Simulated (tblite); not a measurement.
## Run report: C3H8P2, molecular dynamics

System: C3H8P2.
Method: GFN2-xTB Langevin dynamics, gas phase (tblite 0.8.0).

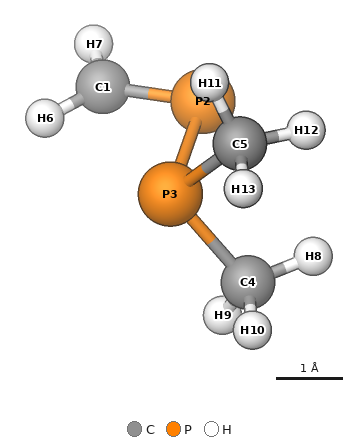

Fig. 1: The starting structure (ball-and-stick view, seen at a tilt; atoms are numbered from 1 in the order of the input). Bond lengths as drawn: C–H 1.08 to 1.09 Å, C–P 1.66 to 1.86 Å and P–P 2.20 Å.

**Input file**
```
{"job": {"kind": "md", "xc": "GFN2-xTB", "basis": "xTB", "temperature": 400, "steps": 2000, "every": 50}, "charge": 0, "multiplicity": 1}
C      2.697867     0.327055    -0.704382
P      1.497697     0.257293     0.447014
P     -0.245780     0.046727    -0.878031
C     -0.914909    -1.515622    -0.125911
C     -1.361783     1.237110     0.008724
H      2.508099     0.281149    -1.764409
H      3.728832     0.423076    -0.404128
H     -0.948348    -1.454647     0.960867
H     -0.283659    -2.350804    -0.423295
H     -1.919434    -1.684329    -0.509633
H     -1.023797     2.253736    -0.184411
H     -1.368097     1.055096     1.082494
H     -2.371076     1.124647    -0.383874
```

The first line tells a small driver script what to run in tblite; the rest is the geometry in Å.

Hardware: 1 CPU thread, shared host.

Launch command:
```bash
OMP_NUM_THREADS=1 python <driver script> task.json out
```

**Log**
```
t/fs     T/K      E/eV
    0.0   333.4   -421.65578
   25.0   333.8   -421.27445
   50.0   248.6   -421.00201
   75.0   330.9   -421.13830
  100.0   365.5   -421.27974
  125.0   316.3   -421.04951
  150.0   287.6   -421.06797
  175.0   371.2   -421.28658
  200.0   474.5   -421.35871
  225.0   427.8   -421.12476
  250.0   419.1   -421.01718
  275.0   409.7   -420.94304
  300.0   367.2   -420.83432
  325.0   545.6   -421.33065
  350.0   299.0   -421.12376
  375.0   262.4   -420.83216
  400.0   365.0   -421.13196
  425.0   414.8   -421.12984
  450.0   434.8   -421.20754
  475.0   270.4   -421.15792
  500.0   283.3   -421.20383
  525.0   358.0   -421.12342
  550.0   377.1   -421.12675
  575.0   398.5   -420.98586
  600.0   341.0   -421.07569
  625.0   312.3   -421.15034
  650.0   445.7   -421.26465
  675.0   376.4   -421.06540
  700.0   353.1   -421.13319
  725.0   184.2   -421.03117
  750.0   256.7   -421.05878
  775.0   304.4   -421.16299
  800.0   335.9   -421.05964
  825.0   401.4   -421.07357
  850.0   469.9   -420.91547
  875.0   456.0   -420.89889
  900.0   541.6   -420.97195
  925.0   625.8   -420.91214
  950.0   487.9   -421.02247
  975.0   312.0   -420.99185
 1000.0   370.7   -420.93776
```

**Trajectory as extended XYZ (Å, eV, eV/Å), 8 of the 41 frames kept, from step=0 to step=40**
```
13
Properties=species:S:1:pos:R:3:forces:R:3 step=0 time_fs=0.0 energy=-421.65578 temperature=333.4
C     2.6979    0.3271   -0.7044    0.0008   0.0046   0.0039
P     1.4977    0.2573    0.4470    0.0077  -0.0033   0.0047
P    -0.2458    0.0467   -0.8780   -0.0034   0.0006   0.0050
C    -0.9149   -1.5156   -0.1259   -0.0010   0.0030  -0.0032
C    -1.3618    1.2371    0.0087   -0.0031   0.0003  -0.0007
H     2.5081    0.2811   -1.7644    0.0007  -0.0039  -0.0078
H     3.7288    0.4231   -0.4041   -0.0077   0.0014   0.0028
H    -0.9483   -1.4546    0.9609    0.0080   0.0007   0.0027
H    -0.2837   -2.3508   -0.4233    0.0010  -0.0067   0.0038
H    -1.9194   -1.6843   -0.5096   -0.0051   0.0017  -0.0084
H    -1.0238    2.2537   -0.1844   -0.0043  -0.0052  -0.0004
H    -1.3681    1.0551    1.0825    0.0068   0.0015  -0.0032
H    -2.3711    1.1246   -0.3839   -0.0004   0.0054   0.0010
13
Properties=species:S:1:pos:R:3:forces:R:3 step=6 time_fs=150.0 energy=-421.06797 temperature=287.6
C     2.6278   -0.0560   -0.4797    1.4855   0.2185   0.4328
P     1.3005    0.5248    0.3353   -0.0108   0.2632  -0.1491
P    -0.5075    0.0156   -0.8387   -0.4709  -0.2693   0.9507
C    -1.0163   -1.4835    0.1412   -0.8458  -0.7340  -0.5076
C    -1.5525    1.1981    0.2130    1.1028   0.6035  -0.9361
H     2.7294   -0.8280   -1.2395   -0.3170   0.4581   0.0699
H     3.6238    0.3352   -0.0896   -1.2795  -0.7245  -0.4638
H    -1.0027   -1.2206    1.2026   -0.2315  -0.1515  -0.1781
H    -0.2582   -2.2895   -0.0008   -0.9720   0.2976  -0.1584
H    -2.1105   -1.7562   -0.1997    2.1858   0.1574   0.6821
H    -0.9309    2.1158    0.0064   -1.1936  -0.2400   0.4555
H    -1.5006    0.9638    1.2866   -0.1751   0.0671  -0.5364
H    -2.5843    1.2802   -0.1778    0.7222   0.0539   0.3385
13
Properties=species:S:1:pos:R:3:forces:R:3 step=11 time_fs=275.0 energy=-420.94304 temperature=409.7
C     2.1421   -0.5511   -0.4416    1.8286  -0.2585  -0.4317
P     1.2006    0.5599    0.2905   -1.8351   1.3725   0.1144
P    -0.8207    0.0002   -0.5749    0.3508  -0.3268   0.5191
C    -1.0512   -1.4080    0.6556   -1.1713  -0.6278  -0.3760
C    -2.1021    1.1903    0.1707    1.6963   0.5788  -0.5087
H     1.9578   -1.4668   -0.9601   -0.3915  -0.0385  -0.2671
H     3.1999   -0.2615   -0.3793   -0.2156  -0.6142   0.1313
H    -0.3513   -1.2656    1.4704   -0.2699  -0.2774   0.2020
H    -1.0800   -2.4716    0.3121    0.7834   0.9679  -0.2568
H    -2.1006   -1.2862    0.9370    0.1566   0.1590   0.6065
H    -1.7963    2.2373    0.0250    0.3709  -0.3187   0.3945
H    -2.3901    0.9897    1.1741    0.0838  -0.0993   0.7716
H    -2.9388    1.1310   -0.4554   -1.3869  -0.5169  -0.8991
13
Properties=species:S:1:pos:R:3:forces:R:3 step=17 time_fs=425.0 energy=-421.12984 temperature=414.8
C     1.9764   -0.4609    0.1420    1.4141  -2.2329   0.1890
P     0.8328    0.6639    0.1975   -2.4256   2.8227   0.3104
P    -1.0729   -0.3202   -0.2065   -0.9693  -0.1648  -0.0362
C    -1.3700   -1.3687    1.3490    1.8087   1.0891  -0.5597
C    -2.2791    1.0689    0.1955   -0.1104  -1.2653   2.1823
H     1.8049   -1.5341    0.0705    0.3679   0.2942  -0.0620
H     2.9370   -0.0543    0.3921    0.5110  -0.5002  -0.1680
H    -1.1140   -0.7282    2.2347   -0.3556  -0.8542  -0.5964
H    -0.5882   -2.1434    1.1623   -0.9701   0.1237   0.7579
H    -2.3943   -1.6928    1.3242    0.0058  -0.3217   0.1703
H    -2.1114    1.9211   -0.3895    0.3085   1.0572  -0.7066
H    -2.1728    1.3139    1.3165   -0.1977  -0.1675  -1.5648
H    -3.3093    0.6998    0.0209    0.6128   0.1196   0.0838
13
Properties=species:S:1:pos:R:3:forces:R:3 step=23 time_fs=575.0 energy=-420.98586 temperature=398.5
C     2.1056   -0.5771    0.2098   -0.2890  -2.2316  -0.0891
P     1.0702    0.6702    0.1556   -2.2509   1.5725   0.0044
P    -0.7384   -0.6433   -0.1317   -0.4261   0.8953  -0.9603
C    -1.2858   -0.6735    1.6362    0.5200  -0.5198  -0.5468
C    -2.0810    0.5421   -0.7972    1.4434  -0.9970  -2.5503
H     1.7469   -1.5763   -0.0813    0.5040   0.3340   0.2810
H     2.9508   -0.4756    0.8089    1.5965  -0.0657   0.1393
H    -1.2477    0.3355    1.9955   -0.3552   0.2228   0.5634
H    -0.6069   -1.3332    2.1460    0.7468   0.0683   0.4764
H    -2.2088   -1.2180    1.7290   -0.7544   0.4554  -0.1474
H    -1.8022    0.7384   -1.9256   -0.3342  -0.3979   1.8478
H    -2.1403    1.5184   -0.3647   -0.2914   0.0722   0.6070
H    -2.9720   -0.0862   -0.8542   -0.1095   0.5914   0.3748
13
Properties=species:S:1:pos:R:3:forces:R:3 step=29 time_fs=725.0 energy=-421.03117 temperature=184.2
C     2.1557   -0.6797    0.1285   -0.2091  -0.6387   0.5115
P     1.0629    0.4824   -0.2970   -0.9792   0.0707  -0.1173
P    -0.9371   -0.5311    0.0008    0.6279   0.6320  -1.9714
C    -1.6994    0.1899    1.4953    0.1450   0.4300  -0.4835
C    -1.6322    0.6360   -1.3825   -0.9451   1.6229   2.0788
H     2.0154   -1.5225    0.7985   -0.2386   0.0654  -0.3687
H     3.1329   -0.5725   -0.2580    0.9153   0.1854   0.0175
H    -2.1221    1.1456    1.2864   -0.5461   0.6923  -0.2499
H    -0.9637    0.3579    2.2443    0.5120  -0.2945   0.8165
H    -2.4525   -0.5121    1.7680   -0.5315  -0.3136   0.6229
H    -1.2644    0.4302   -2.3324    0.9000  -0.8139  -1.3880
H    -1.3115    1.7226   -1.1742   -0.5073  -1.4378   0.0094
H    -2.7479    0.6333   -1.4888    0.8566  -0.2002   0.5222
13
Properties=species:S:1:pos:R:3:forces:R:3 step=34 time_fs=850.0 energy=-420.91547 temperature=469.9
C     2.1411   -0.5985   -0.1254    1.1532  -1.4763  -0.6637
P     0.9833    0.5405    0.0725   -0.6278   1.3851  -0.4865
P    -0.8681   -0.6638    0.0855    0.3907  -1.1065   0.2106
C    -1.5644    0.3886    1.4165   -0.5312   1.8813  -1.8172
C    -1.8828   -0.1767   -1.3710   -2.0154   1.5323  -0.0414
H     1.7871   -1.6404   -0.1337    0.6247   0.3657  -0.1697
H     3.2100   -0.3883   -0.3775   -1.1778  -0.2067   0.6262
H    -1.1042    1.4684    1.1653   -1.3353  -1.9039   1.1382
H    -1.2672   -0.0508    2.3363    0.2948   0.1961   0.8070
H    -2.6764    0.3413    1.3097    0.8385   0.4086   0.2827
H    -1.5840   -0.7112   -2.2495    0.5811  -0.0200  -0.4282
H    -1.9467    0.9556   -1.5664    0.3108  -1.4997   0.2178
H    -2.9776   -0.5187   -1.2410    1.4937   0.4439   0.3242
13
Properties=species:S:1:pos:R:3:forces:R:3 step=40 time_fs=1000.0 energy=-420.93776 temperature=370.7
C     1.9840   -0.4624   -0.4157    1.5369  -2.3724  -0.7762
P     0.6817    0.4676   -0.1497   -1.5504   1.6917   0.5408
P    -0.8784   -1.0173    0.3691   -0.4220  -0.1662  -0.4393
C    -1.5080   -0.0831    1.8411   -1.1730   0.4555   0.6288
C    -2.2912   -0.5527   -0.8888    0.8510  -0.5887   1.3124
H     1.8412   -1.5496   -0.6279    0.3864   0.8138   0.4351
H     3.0140   -0.1024   -0.5167   -0.6800  -0.0068  -0.0510
H    -2.4351    0.4705    1.5283    0.9147  -0.3011   0.4969
H    -0.8687    0.5244    2.4775    0.6656   0.7417  -1.0378
H    -1.7708   -0.7493    2.6532   -0.7178  -1.0039  -0.2800
H    -1.7833   -0.7375   -1.8428   -0.6762   0.2628   0.0912
H    -2.4480    0.5094   -0.6399   -0.3645  -0.5280  -0.6980
H    -3.1972   -1.2211   -0.7317    1.2293   1.0013  -0.2229
```

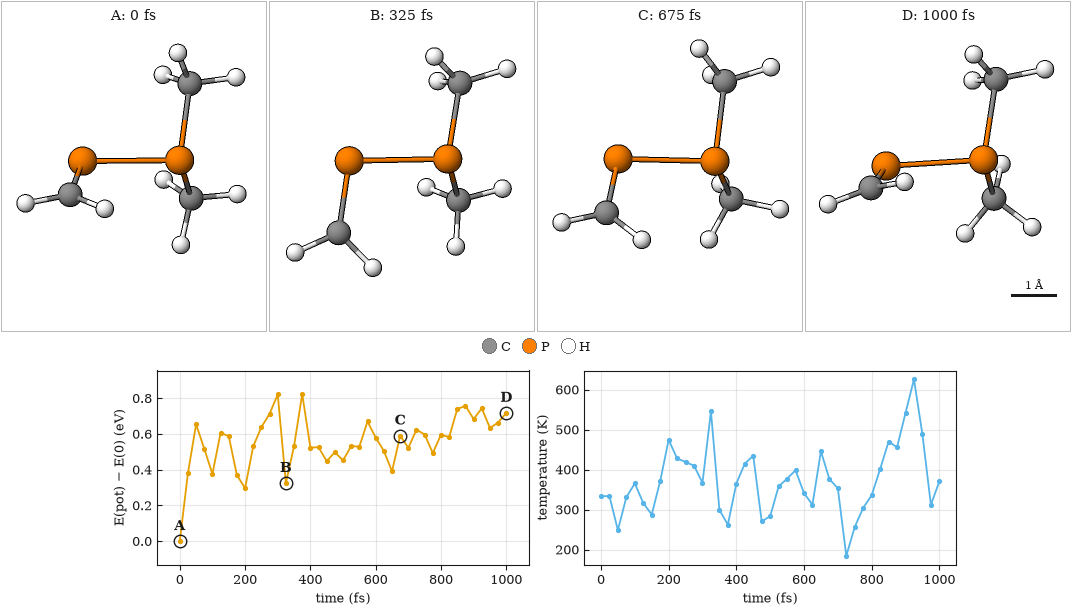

Fig. 2: Frames of the molecular dynamics (ball-and-stick, seen at a tilt) above the curves, on which the letters mark them. The trajectory kept here has 41 frames over 1000 fs. The temperature starts at 333 K, ranges from 184 to 626 K and averages 381 K over the second half. The potential energy ends 0.718 eV above its first value. After an unweighted best fit of the last frame on the first, the root-mean-square displacement is 0.42 Å, and H8 has moved furthest (0.81 Å).

**Key numbers**

| quantity | value |
| --- | --- |
| outcome | finished |
| mean temperature over the second half | 381 K |
| trajectory | 41 frames kept, 1000 fs |
| wall time | 20 s |
| peak memory | 0.18 GiB |

Hardware: one thread of AMD EPYC. The machine was shared with other jobs.
